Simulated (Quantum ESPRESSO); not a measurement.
# ZrSeS and HfSeS side by side

ZrSeS and HfSeS in single layers of one structure, both computed with PBE and spin–orbit coupling in Quantum ESPRESSO. They differ in one element alone, Zr and Hf, which stand in one column of the periodic table. Each panel has its zero at its own valence-band top.

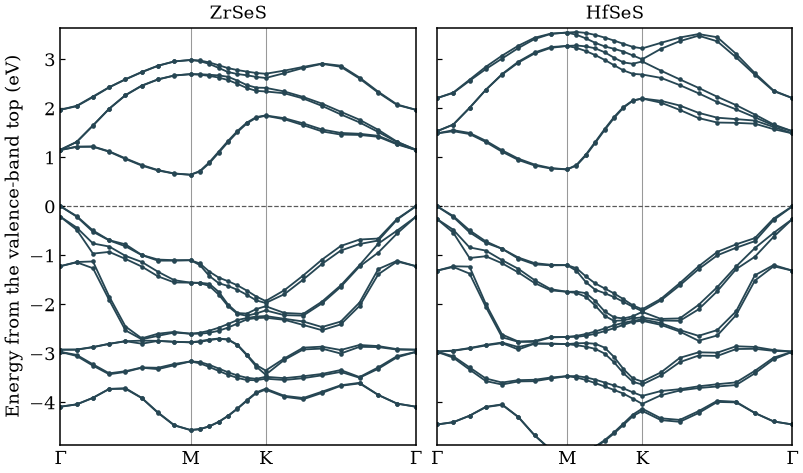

```
compound  a (Å)  gap on the path (eV)      kind  valence top  conduction bottom
   ZrSeS   3.75                  0.64  indirect            Γ                  M
   HfSeS   3.72                  0.75  indirect            Γ                  M
```

From ZrSeS to HfSeS the gap rises, from 0.64 to 0.75 eV. Both gaps are indirect on this path. Spin–orbit coupling is included.

Wall times in the study that this comes from, which may hold more runs than are used here (Quantum ESPRESSO's pw.x, PBE, spin-orbit, 3 atoms, cutoff 104 Ry), all on 4 MPI ranks of Arm Neoverse V1, shared host:

| run | formula | k-mesh | wall time |
| --- | --- | --- | --- |
| SCF | ZrSeS | 9×9×1 | 3.8 min |
| bands at fixed density | ZrSeS | – | 2.1 min |
| SCF | HfSeS | 9×9×1 | 3.7 min |
| bands at fixed density | HfSeS | – | 2.3 min |

Each time is that of one step. Some steps read the files of earlier runs, which need not all be listed here.

[This study's Quantum ESPRESSO runs used version 7.5.]
